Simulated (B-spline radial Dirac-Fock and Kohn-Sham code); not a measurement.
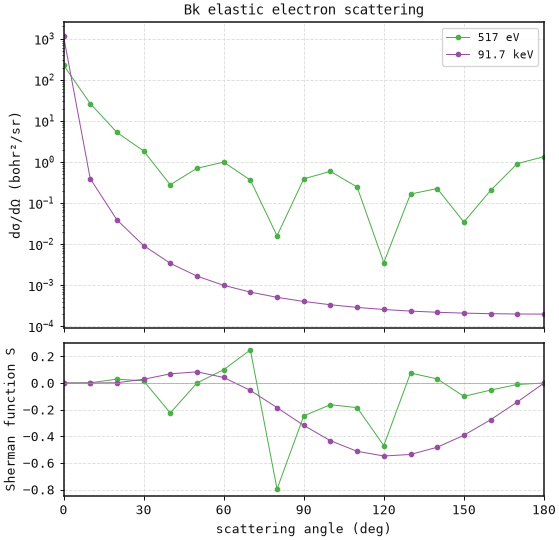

Differential cross section for elastic electron scattering and the Sherman function against angle at 517 eV and 91.7 keV, computed at the marked angles. System: the berkelium atom. The calculation used Dirac partial waves in the static Dirac–Fock field with Furness–McCarthy exchange, no polarisation or absorption (a B-spline radial code).

Summarise the result.

At 517 eV the cross section is 231 bohr²/sr at 0°, 0.39 at 90° and 1.4 at 180°, with minima near 40°, 80°, 120° and 150°; among the marked angles the Sherman function is largest in size at 80° (−0.80), though it can peak far more sharply between them at a deep minimum; the integral is 16.6 bohr². At 91.7 keV the cross section is 1180 bohr²/sr at 0°, 4.1 × 10⁻⁴ at 90° and 2.0 × 10⁻⁴ at 180°, without a marked minimum on this grid; among the marked angles the Sherman function is largest in size at 120° (−0.55); the integral is 1.14 bohr².
